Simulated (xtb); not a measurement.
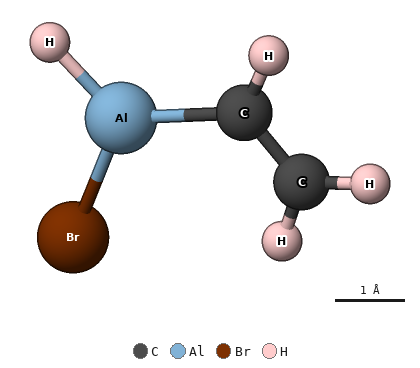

*The structure as given in the input (ball-and-stick view, seen at a tilt). Sticks mark near contacts.*

Bond lengths as drawn: Al–Br 2.25 Å, Al–C 1.97 Å, Al–H 1.54 Å, C–C 1.34 Å and C–H 1.08 to 1.09 Å.

## Energy and gradient calculation, with input and output: C2H4AlBr (charge +1)

The run: energy and gradient calculation of C2H4AlBr, charge +1, multiplicity 2. Method and program: GFN1-xTB (xtb 6.7.1).

The geometry is that of the parent species in another charge or spin state. The geometry comes from this level: GFN2-xTB.

Input file (input.xyz)
```
8
C2H4AlBr
C      0.23601000     0.91858000    -1.04641000
C      0.41552000     0.64308000     0.24849000
Al    -0.31307000    -1.03273000     0.98992000
Br    -1.45019000    -2.51177000    -0.27411000
H     -0.30165000     0.24153000    -1.70101000
H      0.60665000     1.81723000    -1.52256000
H      0.96651000     1.37141000     0.84524000
H     -0.15979000    -1.44733000     2.46044000
```

Hardware: 1 thread of Intel Xeon @ 2.50GHz (Skylake/Cascade Lake), 64 GiB of memory available, shared host.

Run as:
```bash
xtb input.xyz --grad --gfn1 --json --chrg 1 -u 1 > xtb.out 2> xtb.err
```

The program's output
```
* xtb version 6.7.1
   ID    Z sym.   atoms
    1    6 C      1, 2
    2   13 Al     3
    3   35 Br     4
    4    1 H      5-8

           -------------------------------------------------
          |                Calculation Setup                |
           -------------------------------------------------

          program call               : xtb input.xyz --grad --gfn1 --json --chrg 1 -u 1
          coordinate file            : input.xyz
          omp threads                :                     1

########################################################################
[WARNING] Please study the warnings concerning your input carefully
-1- prog_main_parseArguments: The use of '--gfn1' is discouraged, please use '--gfn 1' next time
########################################################################

           -------------------------------------------------
          |                 G F N 1 - x T B                 |
           -------------------------------------------------

      * Hamiltonian:
        H0-scaling (s, p, d)           1.850000    2.250000    2.000000
        zeta-weighting                 0.000000
      * Dispersion:
        s8                             2.400000
        a1                             0.630000
        a2                             5.000000
        s9                             0.000000
      * Repulsion:
        kExp                           1.500000
        rExp                           1.000000
      * Coulomb:
        alpha                          2.000000
        third order                    atomic
        anisotropic                    false
      * Halogen bond correction:
        rad-scale                      1.300000
        damping                        0.440000

          ...................................................
          :                      SETUP                      :
          :.................................................:
          :  # basis functions                  36          :
          :  # atomic orbitals                  34          :
          :  # shells                           18          :
          :  # electrons                        21          :
          :  # halogen bonds                     0          :
          :  max. iterations                   250          :
          :  Hamiltonian                  GFN1-xTB          :
          :  restarted?                      false          :
          :  GBSA solvation                  false          :
          :  PC potential                    false          :
          :  electronic temp.          300.0000000     K    :
          :  accuracy                    1.0000000          :
          :  -> integral cutoff          0.2500000E+02      :
          :  -> integral neglect         0.1000000E-07      :
          :  -> SCF convergence          0.1000000E-05 Eh   :
          :  -> wf. convergence          0.2000000E-04 e    :
          :  Broyden damping             0.4000000          :
          :  net charge                          1          :
          :  unpaired electrons                  1          :
          ...................................................

 iter      E             dE          RMSdq      gap      omega  full diag
   1    -11.0976059 -0.110976E+02  0.689E+00    4.75       0.0  T
   2    -10.8990810  0.198525E+00  0.588E+00    3.59       1.0  T
   3    -11.0355523 -0.136471E+00  0.380E+00    4.42       1.0  T
   4    -11.1054195 -0.698672E-01  0.176E+00    4.50       1.0  T
   5    -11.1411887 -0.357692E-01  0.102E+00    4.32       1.0  T
   6    -11.1552928 -0.141042E-01  0.122E-01    4.28       1.0  T
   7    -11.1536600  0.163283E-02  0.323E-01    4.32       1.0  T
   8    -11.1551880 -0.152802E-02  0.975E-02    4.30       1.0  T
   9    -11.1553025 -0.114425E-03  0.136E-02    4.29       2.6  T
  10    -11.1552692  0.332172E-04  0.457E-02    4.29       1.0  T
  11    -11.1553022 -0.329195E-04  0.135E-02    4.29       2.6  T
  12    -11.1553044 -0.221687E-05  0.681E-03    4.29       5.2  T
  13    -11.1553050 -0.590988E-06  0.339E-03    4.29      10.4  T
  14    -11.1553052 -0.191075E-06  0.403E-04    4.29      87.8  T
  15    -11.1553052 -0.239792E-08  0.144E-04    4.29     246.0  T
  16    -11.1553052 -0.348823E-09  0.217E-05    4.29    1628.3  T

   *** convergence criteria satisfied after 16 iterations ***

         #    Occupation            Energy/Eh            Energy/eV
      -------------------------------------------------------------
         1        2.0000           -0.9337527             -25.4087
       ...           ...                  ...                  ...
         5        2.0000           -0.7380160             -20.0824
         6        2.0000           -0.7204893             -19.6055
         7        2.0000           -0.6787562             -18.4699
         8        2.0000           -0.6740997             -18.3432
         9        2.0000           -0.6681060             -18.1801
        10        2.0000           -0.6645072             -18.0822
        11        1.0000           -0.6423390             -17.4789 (HOMO)
        12                         -0.4846661             -13.1884 (LUMO)
        13                         -0.4456430             -12.1266
        14                         -0.3574560              -9.7269
        15                         -0.3348039              -9.1105
        16                         -0.3196475              -8.6981
       ...                                ...                  ...
        34                          0.8754796              23.8230
      -------------------------------------------------------------
                  HL-Gap            0.1576729 Eh            4.2905 eV
             Fermi-level           -0.6084575 Eh          -16.5570 eV

 SCC (total)                   0 d,  0 h,  0 min,  0.012 sec
 SCC setup                      ...        0 min,  0.000 sec (  0.733%)
 Dispersion                     ...        0 min,  0.000 sec (  0.245%)
 classical contributions        ...        0 min,  0.000 sec (  0.109%)
 integral evaluation            ...        0 min,  0.002 sec ( 20.677%)
 iterations                     ...        0 min,  0.005 sec ( 39.319%)
 molecular gradient             ...        0 min,  0.004 sec ( 37.432%)
 printout                       ...        0 min,  0.000 sec (  1.385%)

         :::::::::::::::::::::::::::::::::::::::::::::::::::::
         ::                     SUMMARY                     ::
         :::::::::::::::::::::::::::::::::::::::::::::::::::::
         :: total energy             -11.033449372853 Eh    ::
         :: gradient norm              0.058662445975 Eh/a0 ::
         :: HOMO-LUMO gap              4.290498771944 eV    ::
         ::.................................................::
         :: SCC energy               -11.155305159234 Eh    ::
         :: -> electrostatic           0.106658814642 Eh    ::
         :: repulsion energy           0.124491335377 Eh    ::
         :: dispersion energy         -0.002635548996 Eh    ::
         :: halogen bond corr.         0.000000000000 Eh    ::
         :: add. restraining           0.000000000000 Eh    ::
         :: total charge               1.000000000008 e     ::
         :::::::::::::::::::::::::::::::::::::::::::::::::::::

           -------------------------------------------------
          |                Property Printout                |
           -------------------------------------------------

    * Orbital Energies and Occupations

         #    Occupation            Energy/Eh            Energy/eV
      -------------------------------------------------------------
         1        2.0000           -0.9337527             -25.4087
         2        2.0000           -0.8625374             -23.4708
         3        2.0000           -0.8054795             -21.9182
         4        2.0000           -0.7664106             -20.8551
         5        2.0000           -0.7380160             -20.0824
         6        2.0000           -0.7204893             -19.6055
         7        2.0000           -0.6787562             -18.4699
         8        2.0000           -0.6740997             -18.3432
         9        2.0000           -0.6681060             -18.1801
        10        2.0000           -0.6645072             -18.0822
        11        1.0000           -0.6423390             -17.4789 (HOMO)
        12                         -0.4846661             -13.1884 (LUMO)
        13                         -0.4456430             -12.1266
        14                         -0.3574560              -9.7269
        15                         -0.3348039              -9.1105
        16                         -0.3196475              -8.6981
        17                         -0.3178913              -8.6503
        18                         -0.3096099              -8.4249
        19                         -0.3038210              -8.2674
        20                         -0.2868639              -7.8060
        21                         -0.2628612              -7.1528
        22                         -0.2561986              -6.9715
       ...                                ...                  ...
        34                          0.8754796              23.8230
      -------------------------------------------------------------
                  HL-Gap            0.1576729 Eh            4.2905 eV
             Fermi-level           -0.6084575 Eh          -16.5570 eV

  Mulliken/CM5 charges         n(s)   n(p)   n(d)
     1C     0.02178 -0.07646   1.077  2.901  0.000
     2C    -0.01562 -0.04190   1.137  2.879  0.000
     3Al    0.51139  0.32813   1.205  0.913  0.370
     4Br    0.04243  0.10256   1.888  5.083 -0.014
     5H     0.10565  0.16062   0.894  0.000  0.000
     6H     0.14381  0.19634   0.856  0.000  0.000
     7H     0.13222  0.18840   0.868  0.000  0.000
     8H     0.05835  0.14231   0.942  0.000  0.000

Wiberg/Mayer (AO) data.
largest (>0.10) Wiberg bond orders for each atom

 ---------------------------------------------------------------------------
     #   Z sym  total        # sym  WBO       # sym  WBO       # sym  WBO
 ---------------------------------------------------------------------------
     1   6 C    3.977 --     2 C    2.000     5 H    0.918     6 H    0.886
                             3 Al   0.129
     2   6 C    3.836 --     1 C    2.000     7 H    0.901     3 Al   0.721
                             4 Br   0.100
     3  13 Al   3.070 --     4 Br   1.385     8 H    0.747     2 C    0.721
                             1 C    0.129
     4  35 Br   1.661 --     3 Al   1.385     8 H    0.109     2 C    0.100
     5   1 H    0.992 --     1 C    0.918
     6   1 H    0.977 --     1 C    0.886
     7   1 H    0.982 --     2 C    0.901
     8   1 H    0.963 --     3 Al   0.747     4 Br   0.109
 ---------------------------------------------------------------------------

Topologies differ in total number of bonds
Writing topology from bond orders to xtbtopo.mol

 dipole moment from electron density (au)
     X       Y       Z
   0.3475   0.1478   1.0419  total (Debye):    2.817

           -------------------------------------------------
          | TOTAL ENERGY              -11.033449372853 Eh   |
          | GRADIENT NORM               0.058662445975 Eh/α |
          | HOMO-LUMO GAP               4.290498771944 eV   |
           -------------------------------------------------

------------------------------------------------------------------------
------------------------------------------------------------------------
 total:
 *  cpu-time:     0 d,  0 h,  0 min,  0.020 sec
 * ratio c/w:     1.000 speedup
 SCF:
 *  cpu-time:     0 d,  0 h,  0 min,  0.012 sec
 * ratio c/w:     1.000 speedup
```

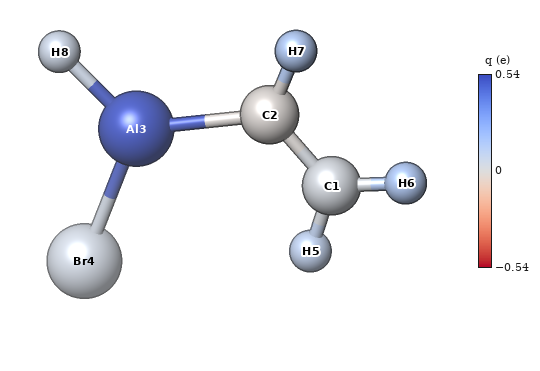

*Mulliken charges, as the colour of each atom (ball-and-stick view, seen at a tilt; atoms are numbered from 1 in the order of the input).*

By element: C −0.02 to +0.02, Al +0.51, Br +0.04 and H +0.06 to +0.14 e.

Key numbers

- outcome: converged
- electrons treated: 21
- total energy: −11.033449 hartree
- dispersion energy: −0.002636 hartree
- basis functions: 36
- largest force: 2.199 eV/Å
- peak memory: 0.069 GiB
